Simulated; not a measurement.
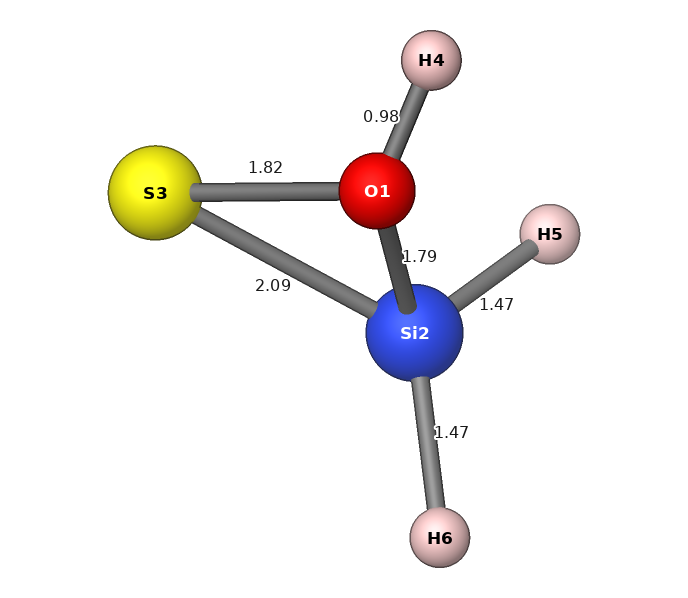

The numbers beside the sticks are distances in Å. Sticks don't show bond order. Charge +1, singlet. Computed geometry: PBE0-D4/def2-TZVP optimisation. No frequency run is at hand to confirm it as a minimum.

Question: Which of the marked bonds are single, double, triple or aromatic?

Answer: O1–Si2 single; O1–S3 single; O1–H4 single; Si2–S3 single; Si2–H5 single; Si2–H6 single. This is one Lewis structure.

Question: Write the SMILES.

Answer: [OH+]1[SiH2]S1

The PBE0-D4/def2-TZVP relaxation behind this (6 atoms in its input) took 18 s on 2 threads of Arm Neoverse V1. The host was shared, and the program was a development build.
